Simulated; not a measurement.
# Is the response still linear at 0.5 V/Å? 1T-BiSBr 5 layers, AA

The dipole of a slab grows in proportion to a weak field along its normal. Does the weak-field slope carry to a strong field?

**Method.** Plane waves with PAW datasets (the program's set soft_2), PBE-D3(BJ); atoms held at their relaxed places, 18 Å of vacuum, dipole correction, cell area 14.23 Å², 12×12 k-points, smearing 0.02585 eV. Without field the slab has a gap of 1.57 eV.

| run | field (V/Å) | dipole (e·Å) |
| --- | --- | --- |
| run 1 | −0.10 | −0.18027 |
| run 2 | 0.00 | 0.01951 |
| run 3 | 0.10 | 0.21909 |
| run 4 | 0.50 | ? |

**Question.** What value belongs in the row marked “?”, and how far can the other rows tell?

A least-squares line through the 3 rows shown has slope 1.996800 and intercept 0.019443; no row lies more than 0.00007 e·Å off it. A perfect conductor with that slope would be 180.95 × 1.99680 / 14.23 = 25.39 Å thick. At 0.50 it gives 1.996800 × 0.50 + 0.019443 = 1.01784 e·Å, beyond the rows fitted. Rounding and scatter of the rows alone allow about ±0.00034 e·Å there.

The run itself gives 1.04497 e·Å: a miss of +0.02713 e·Å. That is 2.7 % of the induced dipole, a small departure from the straight line; meanwhile the gap has gone from 1.57 eV to 0.09 eV.

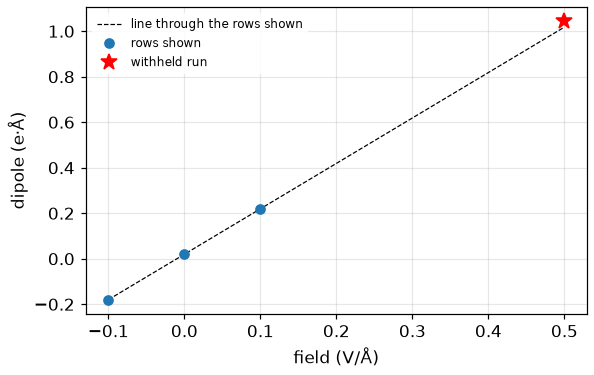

The fit and the withheld run.

Caveats: Ions are held, so this is the electronic response. Of the series that stay linear within 1 %, this collection keeps about one in seven, and it keeps all that bend. Spin-orbit coupling is left out, which changes the bands of elements this heavy.

Measured cost of this study's runs, whether or not they are used above (PBE-D3(BJ), BiSBr, 15 atoms, k-mesh 12×12×1, cutoff 420 eV), all on 4 threads of AMD EPYC 7R13 (Zen 3), shared host:

| run | runs | wall time |
| --- | --- | --- |
| cell relaxation | 1 | 8.8 min |
| SCF, bands and DOS | 2 | 89 s to 1.8 min each |
| SCF and bands | 3 | 82 to 92 s each |
